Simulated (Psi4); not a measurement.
# C2H6AlN (SMILES CC#[N+][AlH3-]): r2SCAN/cc-pVQZ (density fitting, sweep point 3)

Aim: the vertical electron affinity of C2H6AlN at r2SCAN/cc-pVQZ (density fitting, sweep point 3), from 2 runs. The job is set up through a Python script.

Program for the calculation: Psi4 1.11.

## 1. The molecule

The species is C2H6AlN (10 atoms), meant as a singlet with charge 0. SMILES: `CC#[N+][AlH3-]`. The shape is that of a PBE0-D4/def2-TZVP optimisation.

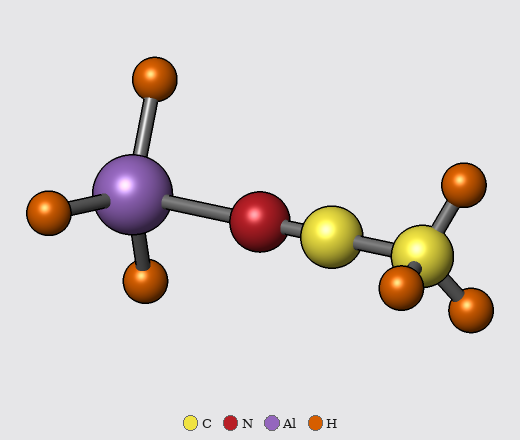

Viewed from a chosen angle; carbon yellow, nitrogen red, aluminium purple, hydrogen orange.

## 2. The energy at r2SCAN/cc-pVQZ (density fitting, sweep point 3)

Contents of run.py:

```python
import psi4

psi4.set_memory(1600000000)
psi4.set_num_threads(1)
psi4.core.set_output_file('c2h6aln.out', False)

m = psi4.geometry("""
0 1
C     -0.999500     1.544300    -1.216600
C     -0.344500     0.533500    -0.424400
N      0.175300    -0.267700     0.204000
Al     1.099600    -1.682300     1.317900
H     -1.498900     2.258500    -0.560000
H     -1.738400     1.077100    -1.869700
H     -0.261100     2.069000    -1.825000
H      0.538100    -2.991100     0.588600
H      0.491000    -1.317100     2.752000
H      2.621300    -1.275300     1.036200
units angstrom
symmetry c1
""")

psi4.set_options({
    'basis': 'cc-pVQZ',
    'puream': True,
    'scf_type': 'df',
    'dft_radial_points': 99,
    'dft_spherical_points': 590,
})

e_tot, wfn = psi4.energy("r2scan", return_wfn=True)
print(f'r2scan energy: {e_tot:.10f} Eh')
```

Command:

```console
python run.py
```

c2h6aln.out:

```text
[...]
  Running in c1 symmetry.
[...]
  Nuclear repulsion =  131.584283528494694
[...]
  Multiplicity = 1
[...]
  Nalpha       = 19
  Nbeta        = 19
[...]
    Number of basis functions: 404
[...]
   @DF-RKS iter   1:  -376.59817689278282   -5.22028e-01   2.13364e-03 DIIS/ADIIS
[...]
   @DF-RKS iter   8:  -376.94276864518906   -9.08932e-08   3.71279e-07 DIIS
[...]
    Orbital Energies [Eh]
    ---------------------
    Doubly Occupied:
       1A    -55.699613     2A    -14.225669     3A    -10.148252
       4A    -10.128275     5A     -4.007023     6A     -2.548887
       7A     -2.542061     8A     -2.542059     9A     -0.947743
      10A     -0.796637    11A     -0.543430    12A     -0.482021
      13A     -0.482003    14A     -0.474881    15A     -0.376331
      16A     -0.376326    17A     -0.311205    18A     -0.228819
      19A     -0.228810
[...]
  @DF-RKS Final Energy:  -376.94276864518906
   => Energetics <=
    Nuclear Repulsion Energy =            131.5842835284946943
    One-Electron Energy =                -778.0114393985589913
    Two-Electron Energy =                 307.9762452864915758
    DFT Exchange-Correlation Energy =     -38.4918580616163339
    Empirical Dispersion Energy =           0.0000000000000000
    VV10 Nonlocal Energy =                  0.0000000000000000
    Total Energy =                       -376.9427686451890622
[...]
 Multipole Moments:
 ------------------------------------------------------------------------------------
     Multipole            Electronic (a.u.)      Nuclear  (a.u.)        Total (a.u.)
 ------------------------------------------------------------------------------------
 L = 1.  Multiply by 2.5417464519 to convert [e a0] to [Debye]
 Dipole X            :          0.4488185           -1.9450842           -1.4962657
 Dipole Y            :         -0.7057298            3.0049627            2.2992329
 Dipole Z            :          0.5476110           -2.3539534           -1.8063424
 Magnitude           :                                                    3.2845328
[...]
```

The script printed:

```text
r2scan energy: -376.9427686452 Eh
```

Wall time 4.4 min (1 thread of Intel Xeon at 2.60GHz (Ice Lake), shared host); peak memory 1.5 GiB.

## 3. The doublet anion

Contents of job.py:

```python
import psi4

psi4.set_memory(1600000000)
psi4.set_num_threads(1)
psi4.set_output_file('run.log', False)

molecule = psi4.geometry("""
-1 2
C     -0.999500     1.544300    -1.216600
C     -0.344500     0.533500    -0.424400
N      0.175300    -0.267700     0.204000
Al     1.099600    -1.682300     1.317900
H     -1.498900     2.258500    -0.560000
H     -1.738400     1.077100    -1.869700
H     -0.261100     2.069000    -1.825000
H      0.538100    -2.991100     0.588600
H      0.491000    -1.317100     2.752000
H      2.621300    -1.275300     1.036200
symmetry c1
""")

psi4.set_options({
    'basis': 'cc-pVQZ',
    'reference': 'uks',
    'puream': True,
    'scf_type': 'df',
    'dft_radial_points': 99,
    'dft_spherical_points': 590,
    'maxiter': 100,
})

e = psi4.energy("r2scan", molecule=molecule)
print(f'total energy {e:.8f} hartree = {e * 27.211386:.5f} eV')
```

Command:

```console
python job.py
```

run.log:

```text
[...]
  Running in c1 symmetry.
[...]
  Nuclear repulsion =  131.584283528494694
[...]
  Multiplicity = 2
[...]
  Nalpha       = 20
  Nbeta        = 19
[...]
    Number of basis functions: 404
[...]
   @DF-UKS iter   1:  -376.32859996078355   -2.52451e-01   2.59530e-03 ADIIS/DIIS
[...]
   @DF-UKS iter  15:  -376.91013114038287   -6.36670e-07   7.02355e-07 DIIS
[...]
   @S^2 Observed:                7.517086937E-01
[...]
    Orbital Energies [Eh]
    ---------------------
    Alpha Occupied:
       1A    -55.572255     2A    -14.042479     3A     -9.968642
       4A     -9.929791     5A     -3.878840     6A     -2.419799
       7A     -2.414446     8A     -2.414377     9A     -0.769793
      10A     -0.607854    11A     -0.363616    12A     -0.306399
      13A     -0.297169    14A     -0.294644    15A     -0.200872
      16A     -0.200433    17A     -0.184067    18A     -0.105868
      19A     -0.104654    20A      0.093753
    Alpha Virtual:
      21A      0.105562    22A      0.109085    23A      0.128424
      24A      0.162229    25A      0.162408    26A      0.180876
[...]
  @DF-UKS Final Energy:  -376.91013114038287
   => Energetics <=
    Nuclear Repulsion Energy =            131.5842835284946943
    One-Electron Energy =                -784.0159685722567247
    Two-Electron Energy =                 314.1625151265848785
    DFT Exchange-Correlation Energy =     -38.6409612232057214
    Empirical Dispersion Energy =           0.0000000000000000
    VV10 Nonlocal Energy =                  0.0000000000000000
    Total Energy =                       -376.9101311403828731
  UHF NO Occupations:
  HONO-2 :   18  A 1.9997948
  HONO-1 :   19  A 1.9995848
[...]
 Multipole Moments:
 ------------------------------------------------------------------------------------
     Multipole            Electronic (a.u.)      Nuclear  (a.u.)        Total (a.u.)
 ------------------------------------------------------------------------------------
 L = 1.  Multiply by 2.5417464519 to convert [e a0] to [Debye]
 Dipole X            :          2.0925467           -1.9450842            0.1474625
 Dipole Y            :         -2.5582263            3.0049627            0.4467364
 Dipole Z            :          2.3923087           -2.3539534            0.0383553
 Magnitude           :                                                    0.4720061
[...]
```

Standard output:

```text
total energy -376.91013114 hartree = -10256.24707 eV
```

Run time: 12 min. Hardware: 1 thread of Intel Xeon at 2.60GHz (Ice Lake), shared host; peak memory 1.5 GiB.

## 4. Results

Level: r2SCAN/cc-pVQZ (density fitting, sweep point 3).

| quantity | value |
| --- | --- |
| singlet C2H6AlN: total energy | -376.94277 Eh |
| singlet C2H6AlN: dipole moment | 8.35 D |
| singlet C2H6AlN: HOMO energy | -6.23 eV |
| singlet C2H6AlN: LUMO energy | -1.63 eV |
| singlet C2H6AlN: HOMO–LUMO gap | 4.60 eV |
| doublet anion: total energy | -376.91013 Eh |
| doublet anion: HOMO energy (highest over α and β) | 2.55 eV |
| doublet anion: LUMO energy (lowest over α and β) | 2.87 eV |
| doublet anion: ⟨S²⟩ | 0.752 |
| vertical electron affinity (to the doublet anion) | -0.888 eV |

**Reading.** The anion lies 0.89 eV (85.7 kJ/mol) above the neutral: the electron isn't bound at this level, and such a value depends on the basis. Without diffuse functions anions come out too high. The HOMO (doublet anion) lies at positive energy, 2.55 eV, from the functional's self-interaction, a short basis or an electron that isn't bound; only total energies against the neutral tell.
